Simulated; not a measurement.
# Ring statistics of amorphous Si₀.₄₀C₀.₆₀

Amorphous Si₀.₄₀C₀.₆₀ at 2.88 g/cm³. 202 atoms were melted at 4500 K with the potential of Erhart and Albe (2005) and cooled to 700 K at 100 K/ps. After that the atoms were relaxed with RPBE in the fixed cell. The density was set from the start. At this density RPBE finds a pressure of 2.8 GPa: the cell would rather grow.

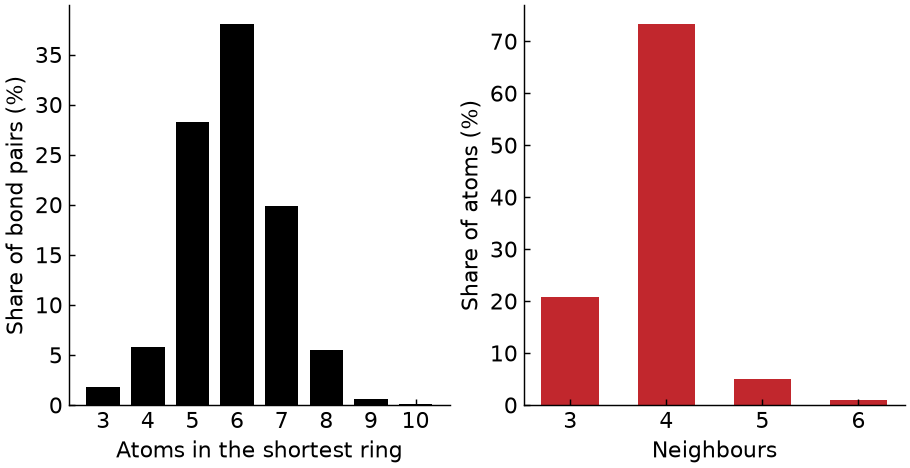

For every two bonds that meet at an atom, the left panel takes the smallest closed loop of bonds that runs through both. In crystalline silicon, germanium and diamond this is always a ring of six. Here 38 % of the pairs close in six atoms, 28 % in five and 20 % in seven. 73 % of the atoms have four neighbours, 21 % three, 5 % five and 1 % six.

Unless a measurement is named, the values are calculated.

Measured cost: 18 min on 4 threads of Arm Neoverse V2, shared host (relaxation of atoms, RPBE, Si81C121, 202 atoms, k-mesh 1×1×1, cutoff 420 eV).
